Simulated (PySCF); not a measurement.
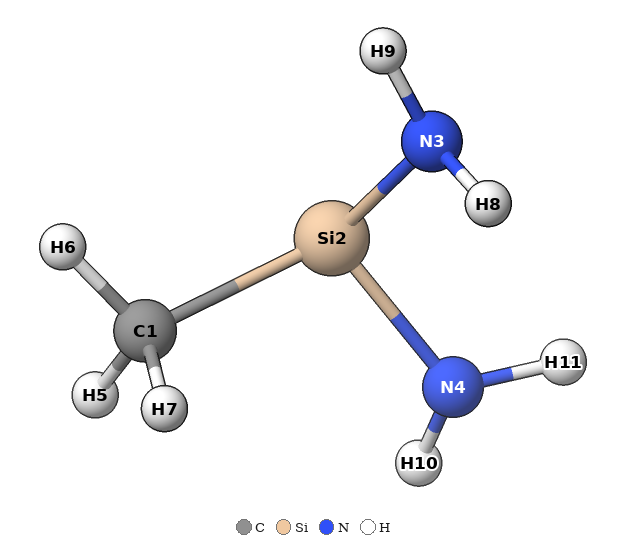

The species is neutral and a spin doublet. The computed structure is the end point of a GFN2-xTB optimisation. No frequency run is at hand to confirm it as a minimum. Method: UKS B3LYP, pcH-1 on C H N Si, non-relativistic (PySCF 2.14.0).

Give the isotropic hyperfine couplings (Fermi-contact term alone) of C1, Si2, N3, N4, H5, H6, H7, H8, H9, H10, H11.

```
atom  isotope  a_iso (MHz)
  C1      13C        115.6
 Si2     29Si       −602.2
  N3      14N         46.3
  N4      14N          3.3
  H5       1H         −7.3
  H6       1H         −6.0
  H7       1H         37.0
  H8       1H         47.0
  H9       1H         −3.8
 H10       1H         −7.4
 H11       1H         −8.3
```

The geometry is semi-empirical. Around Si such bond lengths and angles can be off by a tenth of an ångström or more and by several degrees, and values that hang on the shape move with them.

The PySCF run behind this (11 atoms in its input) took 22 s of wall time on one thread of Arm Neoverse V1, with a peak memory of 0.69 GiB. The host was shared, so the time is rough.
